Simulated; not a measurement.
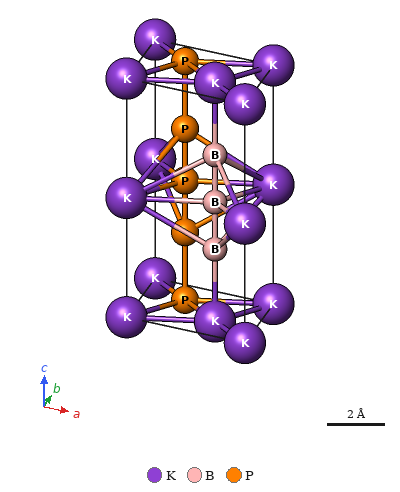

*The starting structure (ball-and-stick view of the cell of the calculation, seen slightly off an axis). An atom can appear more than once, as a periodic image.*

Run report: K3B3P4, geometry relaxation (part 1 of 3)

- system: K3B3P4 (10 atoms in the cell)
- method: DFT PBE, scalar-relativistic, plane waves, PAW, no spin polarisation

The structure was made by a generator, so it may or may not be a known phase.

### Output
```
Engine: dft, x86_64-unknown-linux-gnu
Pseudopotentials: kind: paw
Pseudopotential: K, paw, valence charge 9, recommended cutoff 420 eV (normal), K.paw
Pseudopotential: B, paw, valence charge 3, recommended cutoff 420 eV (normal), B.paw
Pseudopotential: P, paw, valence charge 5, recommended cutoff 420 eV (normal), P.paw
Functional definition: PBE
  parameter kappa = 0.804
  parameter beta = 0.06672455060314922
  exchange = pbe_x(kappa = kappa, mu = beta*pi^2/3)
  correlation = pbe_c(beta = beta)
Crystal: 10 atoms, lattice volume = 229.632 Å³
Basis set: ecut = 420 eV, 4487 PW (Γ), exchange–correlation on 80×80×120 points (8 copies of the dense FFT grid, shifted against one another)
Bands: 38, of which v1, the nominal top of the filled ones, is band 28 counted from 1 (27 counted from 0)
Symmetry: 12 space group operations
Space group: P-6m2 (ITA 187), of the structure as read, at distance tolerance 6.1e-5 Å
k-points: 14 of 72 (time reversal used)
Non-local potential: K, projectors of the file, l = 0: 3, l = 1: 2, l = 2: 2
Non-local potential: B, projectors of the file, l = 0: 2, l = 1: 2, l = 2: 1
Non-local potential: P, projectors of the file, l = 0: 2, l = 1: 2, l = 2: 2
PAW form: soft (Blöchl's): semilocal exchange-correlation on the pseudo side does not see the compensation charge
PAW one-centre angular grid: K, 110 points (default); XC on 64 Gauss nodes
PAW one-centre angular grid: B, 110 points (default); XC on 64 Gauss nodes
PAW one-centre angular grid: P, 110 points (default); XC on 64 Gauss nodes
Initial density: superposition of atomic densities (neutral atoms: chi_scale 0, normalization atom), corrected by the library's trained network
Initial wavefunctions: pseudopotential atomic-orbital guess
Functional: x = pbe(κ = 0.804, μ = 0.2195149727645171), c = pbe(β = 0.06672455060314922)
SCF iter   1: F=—  HF=-8094.019026 eV  |F-HF|=—  |Δ(HF+E_count)|=         —  Δρ=1.08e-2  dr2=7.48e-1  ethr=1.77e-3  ⟨swp⟩=11.9  Hψ=3396  notcnv=0
preconditioner: auto → LDOS  [metal: Δε(μ)=0.042 eV  Ē_g=10.494 eV  σ=0.100 eV  W_gap=0.23  n_scr=34 (ndim 8)  ℏωp=17.3 eV  f_vac=0.018  D(μ)=8.75/eV (n_scr^D=66)  β→1.0]
SCF iter   2: F=—  HF=-8093.880499 eV  |F-HF|=—  |Δ(HF+E_count)|=   1.39e-1  Δρ=5.00e-3  dr2=1.13e-1  ethr=1.34e-3  ⟨swp⟩=2.8  Hψ=843  notcnv=0  defer=42
SCF iter   3: F=—  HF=-8093.876552 eV  |F-HF|=—  |Δ(HF+E_count)|=   3.95e-3  Δρ=1.84e-3  dr2=3.75e-2  ethr=2.02e-4  ⟨swp⟩=2.0  Hψ=689  notcnv=0  defer=42
SCF iter   4: F=—  HF=-8093.872460 eV  |F-HF|=—  |Δ(HF+E_count)|=   4.09e-3  Δρ=1.30e-3  dr2=1.02e-2  ethr=6.70e-5  ⟨swp⟩=2.0  Hψ=628  notcnv=0  defer=42
SCF iter   5: F=—  HF=-8093.871199 eV  |F-HF|=—  |Δ(HF+E_count)|=   1.26e-3  Δρ=6.43e-4  dr2=2.94e-3  ethr=1.82e-5  ⟨swp⟩=2.1  Hψ=605  notcnv=0  defer=42
SCF iter   6: F=—  HF=-8093.870853 eV  |F-HF|=—  |Δ(HF+E_count)|=   3.46e-4  Δρ=1.75e-4  dr2=1.30e-4  ethr=5.26e-6  ⟨swp⟩=2.0  Hψ=648  notcnv=0  defer=42
SCF iter   7: F=—  HF=-8093.870828 eV  |F-HF|=—  |Δ(HF+E_count)|=   2.43e-5  Δρ=6.19e-5  dr2=1.38e-5  ethr=2.32e-7  ⟨swp⟩=2.6  Hψ=719  notcnv=0  defer=42
SCF iter   8: F=—  HF=-8093.870918 eV  |F-HF|=—  |Δ(HF+E_count)|=   8.95e-5  Δρ=3.15e-5  dr2=5.58e-6  ethr=2.46e-8  ⟨swp⟩=2.6  Hψ=937  notcnv=0  defer=42
SCF iter   9: F=—  HF=-8093.870917 eV  |F-HF|=—  |Δ(HF+E_count)|=   5.11e-7  Δρ=8.18e-6  dr2=3.25e-7  ethr=9.97e-9  ⟨swp⟩=2.1  Hψ=566  notcnv=0  defer=42
SCF iter  10: F=-8093.870917 eV  HF=-8093.870917 eV  |F-HF|=2.92e-8  |Δ(HF+E_count)|=   1.01e-8  Δρ=2.79e-6  dr2=4.57e-8  ethr=1.79e-10  ⟨swp⟩=16.7  Hψ=2919  notcnv=0
SCF 1 converged in 10 iterations: F = -8093.870917 eV  dr2 = 4.57e-8
  greatest PAW one-centre occupation: 0.988 electrons in one spin orbital (limit 2), on the K atom at site 1 (counted from 0), in its partial waves of l = 0
relax step   1: F+E_penalty+E_count = -8093.87091746 eV  Δ(F+E_penalty+E_count) = +0.000e0 eV  max|allowed force component| = 5.599e0 eV/Å  Δτ_max = 0.0000 Å  P = +4.287 GPa  Ω = 229.632 Å³  (10 SCF iters, dr2 threshold 1.00e-7 eV, accepted)
Crystal: 10 atoms, lattice volume = 244.056 Å³
Basis set: ecut = 420 eV, 4759 PW (Γ), exchange–correlation on 80×80×120 points (8 copies of the dense FFT grid, shifted against one another)
Initial density: handed on by an earlier stage of this run
Initial wavefunctions: those handed on with the density
SCF iter   1: F=—  HF=-8095.930706 eV  |F-HF|=—  |Δ(HF+E_count)|=         —  Δρ=2.10e-2  dr2=3.87e0  ethr=3.10e-3  ⟨swp⟩=9.8  Hψ=2489  notcnv=0
preconditioner: auto → LDOS  [metal: Δε(μ)=0.048 eV  Ē_g=10.337 eV  σ=0.100 eV  W_gap=0.26  n_scr=36 (ndim 8)  ℏωp=16.8 eV  f_vac=0.034  D(μ)=10.16/eV (n_scr^D=96)  β→1.0]
SCF iter   2: F=—  HF=-8095.565693 eV  |F-HF|=—  |Δ(HF+E_count)|=   3.65e-1  Δρ=6.27e-3  dr2=3.02e-1  ethr=3.10e-3  ⟨swp⟩=2.1  Hψ=745  notcnv=0  defer=25
SCF iter   3: F=—  HF=-8095.546039 eV  |F-HF|=—  |Δ(HF+E_count)|=   1.97e-2  Δρ=2.48e-3  dr2=3.67e-2  ethr=5.39e-4  ⟨swp⟩=2.0  Hψ=661  notcnv=0  defer=44
SCF iter   4: F=—  HF=-8095.540981 eV  |F-HF|=—  |Δ(HF+E_count)|=   5.06e-3  Δρ=8.44e-4  dr2=4.60e-3  ethr=6.55e-5  ⟨swp⟩=2.0  Hψ=677  notcnv=0  defer=44
SCF iter   5: F=—  HF=-8095.540397 eV  |F-HF|=—  |Δ(HF+E_count)|=   5.83e-4  Δρ=3.00e-4  dr2=3.81e-4  ethr=8.21e-6  ⟨swp⟩=2.4  Hψ=686  notcnv=0  defer=44
SCF iter   6: F=—  HF=-8095.540351 eV  |F-HF|=—  |Δ(HF+E_count)|=   4.62e-5  Δρ=9.38e-5  dr2=4.00e-5  ethr=6.81e-7  ⟨swp⟩=2.6  Hψ=745  notcnv=0  defer=45
SCF iter   7: F=—  HF=-8095.540349 eV  |F-HF|=—  |Δ(HF+E_count)|=   2.39e-6  Δρ=2.25e-5  dr2=3.36e-6  ethr=7.14e-8  ⟨swp⟩=2.3  Hψ=693  notcnv=0  defer=45
SCF iter   8: F=-8095.540349 eV  HF=-8095.540349 eV  |F-HF|=1.55e-8  |Δ(HF+E_count)|=   1.32e-7  Δρ=6.30e-6  dr2=1.26e-7  ethr=1.79e-9  ⟨swp⟩=15.3  Hψ=2702  notcnv=0
SCF 2 converged in 8 iterations: F = -8095.540349 eV  dr2 = 1.26e-7
relax step   2: F+E_penalty+E_count = -8095.54034868 eV  Δ(F+E_penalty+E_count) = -1.669e0 eV  max|allowed force component| = 1.465e0 eV/Å  Δτ_max = 0.1965 Å  P = -0.323 GPa  Ω = 244.056 Å³  energy of the carried Pulay correction = -2.847e-3 eV  (8 SCF iters, dr2 threshold 1.00e-6 eV, accepted)
Crystal: 10 atoms, lattice volume = 241.101 Å³
Basis set: ecut = 420 eV, 4735 PW (Γ), exchange–correlation on 80×80×120 points (8 copies of the dense FFT grid, shifted against one another)
iter 1 solved again at ethr=1.07e-3 eV; its pass at ethr=3.10e-3 eV (dr2=5.97e-1 eV) is discarded
SCF iter   1: F=—  HF=-8095.746012 eV  |F-HF|=—  |Δ(HF+E_count)|=         —  Δρ=6.98e-3  dr2=5.94e-1  ethr=1.07e-3  ⟨swp⟩=1.4  Hψ=2647  notcnv=0
preconditioner: auto → LDOS  [metal: Δε(μ)=0.038 eV  Ē_g=10.372 eV  σ=0.100 eV  W_gap=0.21  n_scr=36 (ndim 8)  ℏωp=16.9 eV  f_vac=0.026  D(μ)=9.31/eV (n_scr^D=72)  β→1.0]
SCF iter   2: F=—  HF=-8095.696702 eV  |F-HF|=—  |Δ(HF+E_count)|=   4.93e-2  Δρ=2.37e-3  dr2=7.14e-2  ethr=1.06e-3  ⟨swp⟩=1.9  Hψ=583  notcnv=0
SCF iter   3: F=—  HF=-8095.690388 eV  |F-HF|=—  |Δ(HF+E_count)|=   6.31e-3  Δρ=1.07e-3  dr2=7.47e-3  ethr=1.27e-4  ⟨swp⟩=2.0  Hψ=751  notcnv=0  defer=2
SCF iter   4: F=—  HF=-8095.689335 eV  |F-HF|=—  |Δ(HF+E_count)|=   1.05e-3  Δρ=3.37e-4  dr2=1.13e-3  ethr=1.33e-5  ⟨swp⟩=2.0  Hψ=708  notcnv=0  defer=2
SCF iter   5: F=—  HF=-8095.689194 eV  |F-HF|=—  |Δ(HF+E_count)|=   1.41e-4  Δρ=1.00e-4  dr2=4.70e-5  ethr=2.01e-6  ⟨swp⟩=2.3  Hψ=615  notcnv=0  defer=2
SCF iter   6: F=—  HF=-8095.689216 eV  |F-HF|=—  |Δ(HF+E_count)|=   2.25e-5  Δρ=3.33e-5  dr2=7.69e-6  ethr=8.39e-8  ⟨swp⟩=2.1  Hψ=687  notcnv=0  defer=2
SCF iter   7: F=-8095.689215 eV  HF=-8095.689215 eV  |F-HF|=6.78e-7  |Δ(HF+E_count)|=   8.78e-7  Δρ=9.45e-6  dr2=8.50e-7  ethr=1.79e-9  ⟨swp⟩=11.5  Hψ=2853  notcnv=0
SCF 3 converged in 7 iterations: F = -8095.689215 eV  dr2 = 8.50e-7
  greatest PAW one-centre occupation: 0.988 electrons in one spin orbital (limit 2), on the K atom at site 0 (counted from 0), in its partial waves of l = 0
relax step   3: F+E_penalty+E_count = -8095.68921465 eV  Δ(F+E_penalty+E_count) = -1.489e-1 eV  max|allowed force component| = 8.032e-1 eV/Å  Δτ_max = 0.0596 Å  P = -0.000 GPa  Ω = 241.101 Å³  energy of the carried Pulay correction = -2.278e-3 eV  (7 SCF iters, dr2 threshold 1.00e-6 eV, accepted)
Crystal: 10 atoms, lattice volume = 236.555 Å³
Basis set: ecut = 420 eV, 4619 PW (Γ), exchange–correlation on 80×80×120 points (8 copies of the dense FFT grid, shifted against one another)
iter 1 solved again at ethr=5.01e-4 eV; its pass at ethr=3.10e-3 eV (dr2=2.80e-1 eV) is discarded
SCF iter   1: F=—  HF=-8095.809030 eV  |F-HF|=—  |Δ(HF+E_count)|=         —  Δρ=5.73e-3  dr2=2.73e-1  ethr=5.01e-4  ⟨swp⟩=2.0  Hψ=2933  notcnv=0
preconditioner: auto → LDOS  [metal: Δε(μ)=0.039 eV  Ē_g=10.401 eV  σ=0.100 eV  W_gap=0.21  n_scr=36 (ndim 8)  ℏωp=17.1 eV  f_vac=0.023  D(μ)=9.67/eV (n_scr^D=96)  β→1.0]
SCF iter   2: F=—  HF=-8095.788612 eV  |F-HF|=—  |Δ(HF+E_count)|=   2.04e-2  Δρ=2.39e-3  dr2=8.01e-2  ethr=4.87e-4  ⟨swp⟩=1.6  Hψ=597  notcnv=0
SCF iter   3: F=—  HF=-8095.781252 eV  |F-HF|=—  |Δ(HF+E_count)|=   7.36e-3  Δρ=1.88e-3  dr2=1.83e-2  ethr=1.43e-4  ⟨swp⟩=2.1  Hψ=796  notcnv=0
SCF iter   4: F=—  HF=-8095.777456 eV  |F-HF|=—  |Δ(HF+E_count)|=   3.80e-3  Δρ=3.82e-4  dr2=1.40e-3  ethr=3.27e-5  ⟨swp⟩=2.0  Hψ=733  notcnv=0
SCF iter   5: F=—  HF=-8095.777250 eV  |F-HF|=—  |Δ(HF+E_count)|=   2.06e-4  Δρ=1.26e-4  dr2=8.91e-5  ethr=2.50e-6  ⟨swp⟩=2.4  Hψ=680  notcnv=0
SCF iter   6: F=—  HF=-8095.777270 eV  |F-HF|=—  |Δ(HF+E_count)|=   1.95e-5  Δρ=5.47e-5  dr2=2.14e-5  ethr=1.59e-7  ⟨swp⟩=2.1  Hψ=715  notcnv=0
SCF iter   7: F=—  HF=-8095.777267 eV  |F-HF|=—  |Δ(HF+E_count)|=   2.92e-6  Δρ=2.19e-5  dr2=2.15e-6  ethr=3.82e-8  ⟨swp⟩=2.4  Hψ=666  notcnv=0
SCF iter   8: F=-8095.777267 eV  HF=-8095.777267 eV  |F-HF|=1.04e-7  |Δ(HF+E_count)|=   2.02e-7  Δρ=6.81e-6  dr2=1.91e-7  ethr=1.79e-9  ⟨swp⟩=9.5  Hψ=2460  notcnv=0
SCF 4 converged in 8 iterations: F = -8095.777267 eV  dr2 = 1.91e-7
relax step   4: F+E_penalty+E_count = -8095.77726662 eV  Δ(F+E_penalty+E_count) = -8.805e-2 eV  max|allowed force component| = 3.806e-1 eV/Å  Δτ_max = 0.0788 Å  P = +0.225 GPa  Ω = 236.555 Å³  energy of the carried Pulay correction = -1.389e-3 eV  (8 SCF iters, dr2 threshold 1.00e-6 eV, accepted)
Crystal: 10 atoms, lattice volume = 233.870 Å³
Basis set: ecut = 420 eV, 4595 PW (Γ), exchange–correlation on 80×80×120 points (8 copies of the dense FFT grid, shifted against one another)
iter 1 solved again at ethr=8.98e-5 eV; its pass at ethr=3.10e-3 eV (dr2=5.03e-2 eV) is discarded
SCF iter   1: F=—  HF=-8095.816723 eV  |F-HF|=—  |Δ(HF+E_count)|=         —  Δρ=3.05e-3  dr2=5.01e-2  ethr=8.98e-5  ⟨swp⟩=1.9  Hψ=2650  notcnv=0
preconditioner: auto → LDOS  [metal: Δε(μ)=0.045 eV  Ē_g=10.428 eV  σ=0.100 eV  W_gap=0.25  n_scr=36 (ndim 8)  ℏωp=17.2 eV  f_vac=0.021  D(μ)=6.81/eV (n_scr^D=42)  β→1.0]
SCF iter   2: F=—  HF=-8095.811011 eV  |F-HF|=—  |Δ(HF+E_count)|=   5.71e-3  Δρ=1.53e-3  dr2=1.81e-2  ethr=8.94e-5  ⟨swp⟩=2.0  Hψ=787  notcnv=0
SCF iter   3: F=—  HF=-8095.808282 eV  |F-HF|=—  |Δ(HF+E_count)|=   2.73e-3  Δρ=6.92e-4  dr2=2.99e-3  ethr=3.24e-5  ⟨swp⟩=2.1  Hψ=744  notcnv=0
SCF iter   4: F=—  HF=-8095.807826 eV  |F-HF|=—  |Δ(HF+E_count)|=   4.55e-4  Δρ=2.53e-4  dr2=5.06e-4  ethr=5.34e-6  ⟨swp⟩=1.9  Hψ=607  notcnv=0
SCF iter   5: F=—  HF=-8095.807778 eV  |F-HF|=—  |Δ(HF+E_count)|=   4.90e-5  Δρ=5.53e-5  dr2=2.89e-5  ethr=9.03e-7  ⟨swp⟩=1.9  Hψ=626  notcnv=0
SCF iter   6: F=-8095.807775 eV  HF=-8095.807775 eV  |F-HF|=6.34e-8  |Δ(HF+E_count)|=   2.85e-6  Δρ=1.02e-5  dr2=4.31e-7  ethr=1.79e-9  ⟨swp⟩=9.2  Hψ=2994  notcnv=0
SCF 5 converged in 6 iterations: F = -8095.807775 eV  dr2 = 4.31e-7
relax step   5: F+E_penalty+E_count = -8095.80777459 eV  Δ(F+E_penalty+E_count) = -3.051e-2 eV  max|allowed force component| = 2.408e-1 eV/Å  Δτ_max = 0.0451 Å  P = +0.307 GPa  Ω = 233.870 Å³  energy of the carried Pulay correction = -8.549e-4 eV  (6 SCF iters, dr2 threshold 1.00e-6 eV, accepted)
Crystal: 10 atoms, lattice volume = 228.143 Å³
Basis set: ecut = 420 eV, 4477 PW (Γ), exchange–correlation on 80×80×120 points (8 copies of the dense FFT grid, shifted against one another)
iter 1 solved again at ethr=4.38e-5 eV; its pass at ethr=3.10e-3 eV (dr2=2.45e-2 eV) is discarded
SCF iter   1: F=—  HF=-8095.811878 eV  |F-HF|=—  |Δ(HF+E_count)|=         —  Δρ=3.13e-3  dr2=2.37e-2  ethr=4.38e-5  ⟨swp⟩=2.1  Hψ=3103  notcnv=0
preconditioner: auto → LDOS  [metal: Δε(μ)=0.101 eV  Ē_g=10.472 eV  σ=0.100 eV  W_gap=0.44  n_scr=36 (ndim 8)  ℏωp=17.4 eV  f_vac=0.020  D(μ)=4.34/eV (n_scr^D=22)  β→1.0]
SCF iter   2: F=—  HF=-8095.808322 eV  |F-HF|=—  |Δ(HF+E_count)|=   3.56e-3  Δρ=1.53e-3  dr2=1.39e-2  ethr=4.24e-5  ⟨swp⟩=2.5  Hψ=795  notcnv=0
SCF iter   3: F=—  HF=-8095.805458 eV  |F-HF|=—  |Δ(HF+E_count)|=   2.86e-3  Δρ=3.57e-4  dr2=7.14e-4  ethr=2.48e-5  ⟨swp⟩=2.1  Hψ=792  notcnv=0
SCF iter   4: F=—  HF=-8095.805347 eV  |F-HF|=—  |Δ(HF+E_count)|=   1.11e-4  Δρ=7.96e-5  dr2=2.05e-5  ethr=1.27e-6  ⟨swp⟩=2.6  Hψ=775  notcnv=0
SCF iter   5: F=—  HF=-8095.805355 eV  |F-HF|=—  |Δ(HF+E_count)|=   7.60e-6  Δρ=2.12e-5  dr2=1.33e-6  ethr=3.66e-8  ⟨swp⟩=2.1  Hψ=754  notcnv=0
SCF iter   6: F=-8095.805355 eV  HF=-8095.805355 eV  |F-HF|=4.26e-8  |Δ(HF+E_count)|=   4.19e-7  Δρ=5.87e-6  dr2=1.19e-7  ethr=1.79e-9  ⟨swp⟩=8.6  Hψ=2450  notcnv=0
SCF 6 converged in 6 iterations: F = -8095.805355 eV  dr2 = 1.19e-7
relax step   6: F+E_penalty+E_count = -8095.80535490 eV  Δ(F+E_penalty+E_count) = +2.420e-3 eV  max|allowed force component| = 5.644e-1 eV/Å  Δτ_max = 0.0884 Å  P = +0.405 GPa  Ω = 228.143 Å³  energy of the carried Pulay correction = +3.043e-4 eV  (6 SCF iters, dr2 threshold 1.00e-6 eV, rejected (line search))
Crystal: 10 atoms, lattice volume = 231.903 Å³
Basis set: ecut = 420 eV, 4525 PW (Γ), exchange–correlation on 80×80×120 points (8 copies of the dense FFT grid, shifted against one another)
iter 1 solved again at ethr=4.53e-5 eV; its pass at ethr=3.10e-3 eV (dr2=2.54e-2 eV) is discarded
```

Timing: the PBE cell relaxation behind this (10 atoms in its input) needed 87 s of wall time on one thread of Intel Xeon at 2.6 GHz (Ice Lake), with a peak memory of 0.51 GiB. Launch command: `dft run input.yaml --threads 1 --pin off --max-ram 2560MiB --backend cpu --events-out ev --progress --plain --runs-dir out`. The host was shared, and the program was a development build.
